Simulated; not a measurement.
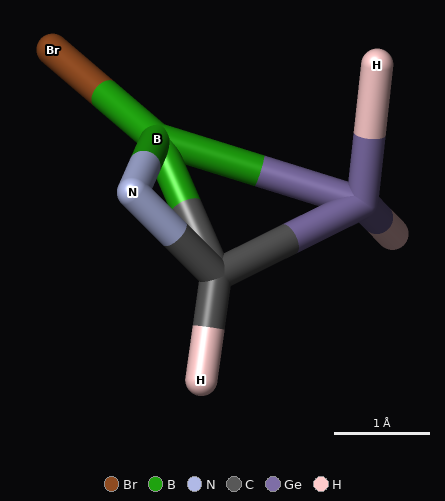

Fig. 1: The starting structure (stick view, seen at a tilt). Sticks mark near contacts.

# Run report: CH3BBrGeN, molecular dynamics (part 1 of 3)

- system: CH3BBrGeN
- method: RKS PBE-D4/def2-SVP

It belongs to a series of runs on one base structure; here: dynamics from the highest image of the converged band.

## Output
```
Engine: dft, aarch64-unknown-linux-gnu
Functional definition: PBE
  parameter kappa = 0.804
  parameter beta = 0.06672455060314922
  exchange = pbe_x(kappa = kappa, mu = beta*pi^2/3)
  correlation = pbe_c(beta = beta)
1354 factors; their error is unknown
mean field evaluation 1: about -129758.5143 eV, gradient 7.9e1 eV
mean field evaluation 2: about -129530.8223 eV, gradient 2.3e2 eV
mean field evaluation 4: about -129768.3194 eV, gradient 4.9e1 eV
mean field evaluation 8: about -129774.2904 eV, gradient 3.2e-1 eV
mean field evaluation 16: about -129774.1736 eV, gradient 9.4e-4 eV
mean field -129774.17357543 eV, -4769.1129148029 hartree, gradient 4.5e-5 eV, S^2 0.000000; 0 other end points of the search recorded, 0 dependent functions left out
the calculation of the forces begins
reference -129774.17360955 eV, -4769.1129160569 hartree; 44, 44 occupied and 77, 77 virtual orbitals, 1354 factors
md step     0: t =     0.00 fs  T =   100.0 K  F+E_penalty+E_count = -129774.40072398 eV  E_kin = 0.077556 eV  conserved = -129774.32316798 eV  (31 SCF iters)
these checks for a lower state are left out or cut short: starts, cluster_reference, orbital_swaps, neighbouring_geometries, increment
1354 factors; their error is unknown
mean field -129774.17316559 eV, -4769.1128997417 hartree, gradient 9.9e-6 eV, S^2 0.000000; 0 other end points of the search recorded, 0 dependent functions left out
the calculation of the forces begins
reference -129774.17319972 eV, -4769.1129009956 hartree; 44, 44 occupied and 77, 77 virtual orbitals, 1354 factors
md step     1: t =     0.50 fs  T =    99.4 K  F+E_penalty+E_count = -129774.40024557 eV  E_kin = 0.077081 eV  conserved = -129774.32316467 eV  (35 SCF iters)
[... from here on the SCF iterations and repeated set-up lines of each step are left out, up to the last step ...]
md step     2: t =     1.00 fs  T =    97.8 K  F+E_penalty+E_count = -129774.39899635 eV  E_kin = 0.075840 eV  conserved = -129774.32315683 eV  (35 SCF iters)
md step     3: t =     1.50 fs  T =    95.4 K  F+E_penalty+E_count = -129774.39709837 eV  E_kin = 0.073953 eV  conserved = -129774.32314556 eV  (35 SCF iters)
md step     4: t =     2.00 fs  T =    92.3 K  F+E_penalty+E_count = -129774.39472801 eV  E_kin = 0.071596 eV  conserved = -129774.32313247 eV  (35 SCF iters)
md step     5: t =     2.50 fs  T =    88.9 K  F+E_penalty+E_count = -129774.39209030 eV  E_kin = 0.068971 eV  conserved = -129774.32311949 eV  (35 SCF iters)
md step     6: t =     3.00 fs  T =    85.5 K  F+E_penalty+E_count = -129774.38938952 eV  E_kin = 0.066281 eV  conserved = -129774.32310830 eV  (35 SCF iters)
md step     7: t =     3.50 fs  T =    82.1 K  F+E_penalty+E_count = -129774.38680217 eV  E_kin = 0.063702 eV  conserved = -129774.32310019 eV  (35 SCF iters)
md step     8: t =     4.00 fs  T =    79.1 K  F+E_penalty+E_count = -129774.38445677 eV  E_kin = 0.061361 eV  conserved = -129774.32309578 eV  (35 SCF iters)
md step     9: t =     4.50 fs  T =    76.5 K  F+E_penalty+E_count = -129774.38242377 eV  E_kin = 0.059329 eV  conserved = -129774.32309503 eV  (35 SCF iters)
md step    10: t =     5.00 fs  T =    74.3 K  F+E_penalty+E_count = -129774.38071590 eV  E_kin = 0.057619 eV  conserved = -129774.32309674 eV  (35 SCF iters)
md step    11: t =     5.50 fs  T =    72.5 K  F+E_penalty+E_count = -129774.37930066 eV  E_kin = 0.056200 eV  conserved = -129774.32310086 eV  (35 SCF iters)
md step    12: t =     6.00 fs  T =    70.9 K  F+E_penalty+E_count = -129774.37811389 eV  E_kin = 0.055008 eV  conserved = -129774.32310567 eV  (35 SCF iters)
md step    13: t =     6.50 fs  T =    69.6 K  F+E_penalty+E_count = -129774.37708086 eV  E_kin = 0.053971 eV  conserved = -129774.32311004 eV  (35 SCF iters)
md step    14: t =     7.00 fs  T =    68.4 K  F+E_penalty+E_count = -129774.37613339 eV  E_kin = 0.053020 eV  conserved = -129774.32311314 eV  (34 SCF iters)
md step    15: t =     7.50 fs  T =    67.2 K  F+E_penalty+E_count = -129774.37522305 eV  E_kin = 0.052109 eV  conserved = -129774.32311450 eV  (35 SCF iters)
md step    16: t =     8.00 fs  T =    66.0 K  F+E_penalty+E_count = -129774.37432878 eV  E_kin = 0.051215 eV  conserved = -129774.32311407 eV  (35 SCF iters)
md step    17: t =     8.50 fs  T =    64.9 K  F+E_penalty+E_count = -129774.37345824 eV  E_kin = 0.050346 eV  conserved = -129774.32311195 eV  (32 SCF iters)
md step    18: t =     9.00 fs  T =    63.9 K  F+E_penalty+E_count = -129774.37264491 eV  E_kin = 0.049536 eV  conserved = -129774.32310867 eV  (35 SCF iters)
md step    19: t =     9.50 fs  T =    63.0 K  F+E_penalty+E_count = -129774.37194080 eV  E_kin = 0.048836 eV  conserved = -129774.32310476 eV  (35 SCF iters)
md step    20: t =    10.00 fs  T =    62.3 K  F+E_penalty+E_count = -129774.37140784 eV  E_kin = 0.048307 eV  conserved = -129774.32310088 eV  (35 SCF iters)
md step    21: t =    10.50 fs  T =    61.9 K  F+E_penalty+E_count = -129774.37110812 eV  E_kin = 0.048010 eV  conserved = -129774.32309796 eV  (35 SCF iters)
md step    22: t =    11.00 fs  T =    61.9 K  F+E_penalty+E_count = -129774.37109280 eV  E_kin = 0.047997 eV  conserved = -129774.32309591 eV  (35 SCF iters)
md step    23: t =    11.50 fs  T =    62.3 K  F+E_penalty+E_count = -129774.37139460 eV  E_kin = 0.048299 eV  conserved = -129774.32309560 eV  (35 SCF iters)
md step    24: t =    12.00 fs  T =    63.1 K  F+E_penalty+E_count = -129774.37201792 eV  E_kin = 0.048920 eV  conserved = -129774.32309745 eV  (35 SCF iters)
md step    25: t =    12.50 fs  T =    64.3 K  F+E_penalty+E_count = -129774.37293260 eV  E_kin = 0.049831 eV  conserved = -129774.32310162 eV  (35 SCF iters)
md step    26: t =    13.00 fs  T =    65.7 K  F+E_penalty+E_count = -129774.37407058 eV  E_kin = 0.050963 eV  conserved = -129774.32310780 eV  (35 SCF iters)
md step    27: t =    13.50 fs  T =    67.3 K  F+E_penalty+E_count = -129774.37532859 eV  E_kin = 0.052212 eV  conserved = -129774.32311611 eV  (35 SCF iters)
md step    28: t =    14.00 fs  T =    68.9 K  F+E_penalty+E_count = -129774.37657432 eV  E_kin = 0.053449 eV  conserved = -129774.32312533 eV  (35 SCF iters)
md step    29: t =    14.50 fs  T =    70.3 K  F+E_penalty+E_count = -129774.37766216 eV  E_kin = 0.054528 eV  conserved = -129774.32313425 eV  (35 SCF iters)
md step    30: t =    15.00 fs  T =    71.3 K  F+E_penalty+E_count = -129774.37845280 eV  E_kin = 0.055311 eV  conserved = -129774.32314137 eV  (35 SCF iters)
md step    31: t =    15.50 fs  T =    71.8 K  F+E_penalty+E_count = -129774.37883607 eV  E_kin = 0.055691 eV  conserved = -129774.32314524 eV  (35 SCF iters)
md step    32: t =    16.00 fs  T =    71.7 K  F+E_penalty+E_count = -129774.37875284 eV  E_kin = 0.055608 eV  conserved = -129774.32314492 eV  (35 SCF iters)
md step    33: t =    16.50 fs  T =    71.0 K  F+E_penalty+E_count = -129774.37821115 eV  E_kin = 0.055071 eV  conserved = -129774.32314050 eV  (35 SCF iters)
md step    34: t =    17.00 fs  T =    69.8 K  F+E_penalty+E_count = -129774.37729063 eV  E_kin = 0.054159 eV  conserved = -129774.32313125 eV  (35 SCF iters)
md step    35: t =    17.50 fs  T =    68.4 K  F+E_penalty+E_count = -129774.37613999 eV  E_kin = 0.053021 eV  conserved = -129774.32311881 eV  (35 SCF iters)
md step    36: t =    18.00 fs  T =    66.9 K  F+E_penalty+E_count = -129774.37495709 eV  E_kin = 0.051852 eV  conserved = -129774.32310482 eV  (32 SCF iters)
md step    37: t =    18.50 fs  T =    65.6 K  F+E_penalty+E_count = -129774.37396238 eV  E_kin = 0.050871 eV  conserved = -129774.32309156 eV  (35 SCF iters)
md step    38: t =    19.00 fs  T =    64.8 K  F+E_penalty+E_count = -129774.37336571 eV  E_kin = 0.050285 eV  conserved = -129774.32308095 eV  (35 SCF iters)
md step    39: t =    19.50 fs  T =    64.8 K  F+E_penalty+E_count = -129774.37333500 eV  E_kin = 0.050260 eV  conserved = -129774.32307458 eV  (35 SCF iters)
md step    40: t =    20.00 fs  T =    65.6 K  F+E_penalty+E_count = -129774.37397156 eV  E_kin = 0.050898 eV  conserved = -129774.32307353 eV  (35 SCF iters)
md step    41: t =    20.50 fs  T =    67.3 K  F+E_penalty+E_count = -129774.37529608 eV  E_kin = 0.052219 eV  conserved = -129774.32307727 eV  (35 SCF iters)
md step    42: t =    21.00 fs  T =    69.8 K  F+E_penalty+E_count = -129774.37725103 eV  E_kin = 0.054166 eV  conserved = -129774.32308513 eV  (35 SCF iters)
md step    43: t =    21.50 fs  T =    73.0 K  F+E_penalty+E_count = -129774.37971398 eV  E_kin = 0.056618 eV  conserved = -129774.32309558 eV  (35 SCF iters)
md step    44: t =    22.00 fs  T =    76.6 K  F+E_penalty+E_count = -129774.38252197 eV  E_kin = 0.059415 eV  conserved = -129774.32310694 eV  (35 SCF iters)
md step    45: t =    22.50 fs  T =    80.4 K  F+E_penalty+E_count = -129774.38549924 eV  E_kin = 0.062382 eV  conserved = -129774.32311735 eV  (35 SCF iters)
md step    46: t =    23.00 fs  T =    84.3 K  F+E_penalty+E_count = -129774.38848422 eV  E_kin = 0.065359 eV  conserved = -129774.32312564 eV  (35 SCF iters)
md step    47: t =    23.50 fs  T =    88.0 K  F+E_penalty+E_count = -129774.39134909 eV  E_kin = 0.068218 eV  conserved = -129774.32313102 eV  (35 SCF iters)
md step    48: t =    24.00 fs  T =    91.4 K  F+E_penalty+E_count = -129774.39401092 eV  E_kin = 0.070877 eV  conserved = -129774.32313354 eV  (35 SCF iters)
md step    49: t =    24.50 fs  T =    94.5 K  F+E_penalty+E_count = -129774.39643258 eV  E_kin = 0.073299 eV  conserved = -129774.32313325 eV  (35 SCF iters)
md step    50: t =    25.00 fs  T =    97.3 K  F+E_penalty+E_count = -129774.39861823 eV  E_kin = 0.075487 eV  conserved = -129774.32313132 eV  (35 SCF iters)
md step    51: t =    25.50 fs  T =    99.9 K  F+E_penalty+E_count = -129774.40060172 eV  E_kin = 0.077474 eV  conserved = -129774.32312815 eV  (35 SCF iters)
md step    52: t =    26.00 fs  T =   102.3 K  F+E_penalty+E_count = -129774.40243621 eV  E_kin = 0.079312 eV  conserved = -129774.32312432 eV  (35 SCF iters)
md step    53: t =    26.50 fs  T =   104.5 K  F+E_penalty+E_count = -129774.40418382 eV  E_kin = 0.081063 eV  conserved = -129774.32312068 eV  (35 SCF iters)
md step    54: t =    27.00 fs  T =   106.7 K  F+E_penalty+E_count = -129774.40590586 eV  E_kin = 0.082788 eV  conserved = -129774.32311755 eV  (35 SCF iters)
md step    55: t =    27.50 fs  T =   109.0 K  F+E_penalty+E_count = -129774.40765596 eV  E_kin = 0.084541 eV  conserved = -129774.32311521 eV  (31 SCF iters)
md step    56: t =    28.00 fs  T =   111.4 K  F+E_penalty+E_count = -129774.40947431 eV  E_kin = 0.086360 eV  conserved = -129774.32311397 eV  (35 SCF iters)
md step    57: t =    28.50 fs  T =   113.8 K  F+E_penalty+E_count = -129774.41138284 eV  E_kin = 0.088269 eV  conserved = -129774.32311398 eV  (35 SCF iters)
md step    58: t =    29.00 fs  T =   116.4 K  F+E_penalty+E_count = -129774.41338251 eV  E_kin = 0.090267 eV  conserved = -129774.32311525 eV  (34 SCF iters)
md step    59: t =    29.50 fs  T =   119.1 K  F+E_penalty+E_count = -129774.41545347 eV  E_kin = 0.092336 eV  conserved = -129774.32311766 eV  (35 SCF iters)
md step    60: t =    30.00 fs  T =   121.8 K  F+E_penalty+E_count = -129774.41755857 eV  E_kin = 0.094438 eV  conserved = -129774.32312051 eV  (35 SCF iters)
md step    61: t =    30.50 fs  T =   124.5 K  F+E_penalty+E_count = -129774.41965242 eV  E_kin = 0.096530 eV  conserved = -129774.32312291 eV  (35 SCF iters)
md step    62: t =    31.00 fs  T =   127.1 K  F+E_penalty+E_count = -129774.42169446 eV  E_kin = 0.098570 eV  conserved = -129774.32312396 eV  (34 SCF iters)
md step    63: t =    31.50 fs  T =   129.6 K  F+E_penalty+E_count = -129774.42366491 eV  E_kin = 0.100542 eV  conserved = -129774.32312262 eV  (34 SCF iters)
md step    64: t =    32.00 fs  T =   132.1 K  F+E_penalty+E_count = -129774.42558136 eV  E_kin = 0.102463 eV  conserved = -129774.32311805 eV  (34 SCF iters)
md step    65: t =    32.50 fs  T =   134.6 K  F+E_penalty+E_count = -129774.42751212 eV  E_kin = 0.104402 eV  conserved = -129774.32310986 eV  (34 SCF iters)
md step    66: t =    33.00 fs  T =   137.3 K  F+E_penalty+E_count = -129774.42958259 eV  E_kin = 0.106484 eV  conserved = -129774.32309828 eV  (34 SCF iters)
md step    67: t =    33.50 fs  T =   140.4 K  F+E_penalty+E_count = -129774.43197146 eV  E_kin = 0.108887 eV  conserved = -129774.32308423 eV  (34 SCF iters)
md step    68: t =    34.00 fs  T =   144.2 K  F+E_penalty+E_count = -129774.43489575 eV  E_kin = 0.111826 eV  conserved = -129774.32306947 eV  (34 SCF iters)
md step    69: t =    34.50 fs  T =   149.0 K  F+E_penalty+E_count = -129774.43858494 eV  E_kin = 0.115529 eV  conserved = -129774.32305585 eV  (34 SCF iters)
md step    70: t =    35.00 fs  T =   155.0 K  F+E_penalty+E_count = -129774.44324988 eV  E_kin = 0.120204 eV  conserved = -129774.32304572 eV  (34 SCF iters)
md step    71: t =    35.50 fs  T =   162.5 K  F+E_penalty+E_count = -129774.44904999 eV  E_kin = 0.126009 eV  conserved = -129774.32304059 eV  (34 SCF iters)
md step    72: t =    36.00 fs  T =   171.5 K  F+E_penalty+E_count = -129774.45606862 eV  E_kin = 0.133027 eV  conserved = -129774.32304126 eV  (34 SCF iters)
md step    73: t =    36.50 fs  T =   182.1 K  F+E_penalty+E_count = -129774.46430058 eV  E_kin = 0.141253 eV  conserved = -129774.32304750 eV  (34 SCF iters)
md step    74: t =    37.00 fs  T =   194.2 K  F+E_penalty+E_count = -129774.47365603 eV  E_kin = 0.150598 eV  conserved = -129774.32305812 eV  (33 SCF iters, 3 dispersion substeps)
md step    75: t =    37.50 fs  T =   207.5 K  F+E_penalty+E_count = -129774.48397998 eV  E_kin = 0.160909 eV  conserved = -129774.32307127 eV  (34 SCF iters, 3 dispersion substeps)
md step    76: t =    38.00 fs  T =   221.8 K  F+E_penalty+E_count = -129774.49508259 eV  E_kin = 0.171998 eV  conserved = -129774.32308437 eV  (34 SCF iters, 3 dispersion substeps)
md step    77: t =    38.50 fs  T =   236.8 K  F+E_penalty+E_count = -129774.50677555 eV  E_kin = 0.183680 eV  conserved = -129774.32309540 eV  (34 SCF iters, 3 dispersion substeps)
md step    78: t =    39.00 fs  T =   252.5 K  F+E_penalty+E_count = -129774.51890451 eV  E_kin = 0.195802 eV  conserved = -129774.32310297 eV  (34 SCF iters, 3 dispersion substeps)
md step    79: t =    39.50 fs  T =   268.5 K  F+E_penalty+E_count = -129774.53137246 eV  E_kin = 0.208266 eV  conserved = -129774.32310603 eV  (34 SCF iters, 3 dispersion substeps)
md step    80: t =    40.00 fs  T =   285.0 K  F+E_penalty+E_count = -129774.54415212 eV  E_kin = 0.221047 eV  conserved = -129774.32310507 eV  (34 SCF iters, 3 dispersion substeps)
md step    81: t =    40.50 fs  T =   302.0 K  F+E_penalty+E_count = -129774.55728305 eV  E_kin = 0.234182 eV  conserved = -129774.32310100 eV  (34 SCF iters, 3 dispersion substeps)
md step    82: t =    41.00 fs  T =   319.5 K  F+E_penalty+E_count = -129774.57085816 eV  E_kin = 0.247764 eV  conserved = -129774.32309450 eV  (34 SCF iters, 3 dispersion substeps)
md step    83: t =    41.50 fs  T =   337.7 K  F+E_penalty+E_count = -129774.58500490 eV  E_kin = 0.261917 eV  conserved = -129774.32308746 eV  (34 SCF iters, 3 dispersion substeps)
md step    84: t =    42.00 fs  T =   356.9 K  F+E_penalty+E_count = -129774.59986046 eV  E_kin = 0.276779 eV  conserved = -129774.32308121 eV  (34 SCF iters, 3 dispersion substeps)
md step    85: t =    42.50 fs  T =   377.1 K  F+E_penalty+E_count = -129774.61555001 eV  E_kin = 0.292473 eV  conserved = -129774.32307667 eV  (34 SCF iters, 3 dispersion substeps)
md step    86: t =    43.00 fs  T =   398.5 K  F+E_penalty+E_count = -129774.63216938 eV  E_kin = 0.309095 eV  conserved = -129774.32307439 eV  (34 SCF iters, 3 dispersion substeps)
md step    87: t =    43.50 fs  T =   421.2 K  F+E_penalty+E_count = -129774.64977439 eV  E_kin = 0.326699 eV  conserved = -129774.32307514 eV  (34 SCF iters, 3 dispersion substeps)
md step    88: t =    44.00 fs  T =   445.2 K  F+E_penalty+E_count = -129774.66837500 eV  E_kin = 0.345296 eV  conserved = -129774.32307871 eV  (34 SCF iters, 3 dispersion substeps)
md step    89: t =    44.50 fs  T =   470.4 K  F+E_penalty+E_count = -129774.68793652 eV  E_kin = 0.364852 eV  conserved = -129774.32308419 eV  (33 SCF iters, 3 dispersion substeps)
md step    90: t =    45.00 fs  T =   496.8 K  F+E_penalty+E_count = -129774.70838613 eV  E_kin = 0.385294 eV  conserved = -129774.32309175 eV  (33 SCF iters, 3 dispersion substeps)
md step    91: t =    45.50 fs  T =   524.2 K  F+E_penalty+E_count = -129774.72961754 eV  E_kin = 0.406517 eV  conserved = -129774.32310083 eV  (32 SCF iters, 3 dispersion substeps)
md step    92: t =    46.00 fs  T =   552.4 K  F+E_penalty+E_count = -129774.75149849 eV  E_kin = 0.428387 eV  conserved = -129774.32311146 eV  (32 SCF iters, 3 dispersion substeps)
md step    93: t =    46.50 fs  T =   581.2 K  F+E_penalty+E_count = -129774.77387414 eV  E_kin = 0.450751 eV  conserved = -129774.32312292 eV  (32 SCF iters, 3 dispersion substeps)
md step    94: t =    47.00 fs  T =   610.4 K  F+E_penalty+E_count = -129774.79657231 eV  E_kin = 0.473436 eV  conserved = -129774.32313607 eV  (31 SCF iters, 3 dispersion substeps)
md step    95: t =    47.50 fs  T =   639.9 K  F+E_penalty+E_count = -129774.81940223 eV  E_kin = 0.496252 eV  conserved = -129774.32315038 eV  (32 SCF iters, 3 dispersion substeps)
md step    96: t =    48.00 fs  T =   669.2 K  F+E_penalty+E_count = -129774.84215715 eV  E_kin = 0.518992 eV  conserved = -129774.32316549 eV  (32 SCF iters, 3 dispersion substeps)
md step    97: t =    48.50 fs  T =   698.1 K  F+E_penalty+E_count = -129774.86461636 eV  E_kin = 0.541434 eV  conserved = -129774.32318220 eV  (31 SCF iters, 3 dispersion substeps)
md step    98: t =    49.00 fs  T =   726.4 K  F+E_penalty+E_count = -129774.88654415 eV  E_kin = 0.563344 eV  conserved = -129774.32320014 eV  (31 SCF iters, 3 dispersion substeps)
md step    99: t =    49.50 fs  T =   753.6 K  F+E_penalty+E_count = -129774.90769194 eV  E_kin = 0.584473 eV  conserved = -129774.32321924 eV  (31 SCF iters, 3 dispersion substeps)
```

Time and hardware: the PBE-D4/def2-SVP dynamics run behind this (8 atoms in its input) needed 8.2 min (wall time) on 2 threads of Arm Neoverse V1, with a peak memory of 0.16 GiB. Command: `dft run input.yaml --threads 2 --pin off --max-ram 3072MiB --backend cpu --events-out ev --progress --plain --runs-dir out`. The host was shared, so the time is rough. The program was a development build.
